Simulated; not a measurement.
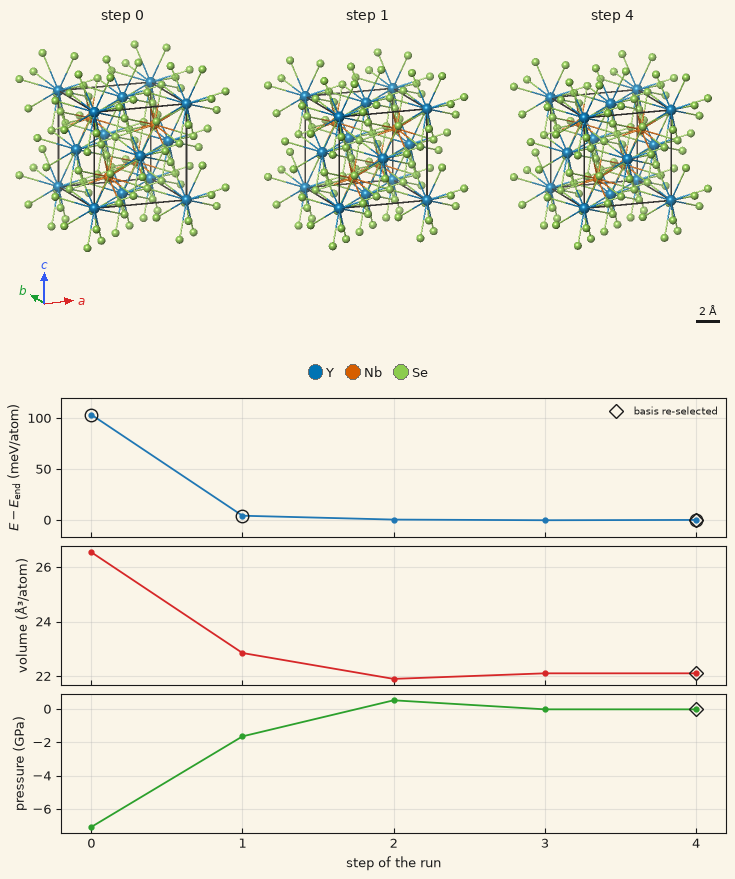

Frames of a relaxation of solid YNbSe₄ (a generated structure, set up in F-43m) (coarse preliminary run), marked on the history of the run. The picture is a ball-and-stick view of the conventional cell (4 times the calculation's cell), seen slightly off an axis. Lengths and directions refer to the drawn axes.

These are results of DFT PBE, scalar-relativistic, plane waves, PAW, not measurements. Settings: plane-wave cutoff 420 eV; k-point mesh 4 × 4 × 4; occupations gaussian; smearing width 0.1 eV; collinear spin; cell and atoms relaxed; force threshold 0.04 eV/Å; at most 70 steps.

### What happens along the run?

After 3 accepted moves (4 points after the start) the energy has fallen by 103 meV per atom. The largest force component goes from 0.018 to 0.027 eV/Å. The pressure goes from −7.08 to −0.03 GPa. At 1 point the geometry stayed and the basis and grid were re-selected for the new cell (energy shift of 0.3 meV per atom at most each time). No atom moves by more than 0.005 Å relative to the cell. The volume changes by −16.7 %, with a = b = c 8.604 → 8.095 Å (−5.9 %). Among the contacts that change: Nb–Y 3.726 → 3.505 Å, Se–Y 3.569 → 3.357 Å, Nb–Se 3.565 → 3.355 Å. The space group stays F-43m (No. 216). The run may lie on a higher electronic state than the lowest, so the end point isn't shown to be the ground-state structure. The run took 2.4 min on 1 thread of Arm Neoverse V2, on a shared host, peak memory 0.65 GiB. Energy changes below include the shifts from bases selected anew. From step 0 to 1: volume −13.9 %, energy −99.2 meV per atom. From step 1 to 4: volume −3.3 %, energy −4.1 meV per atom.
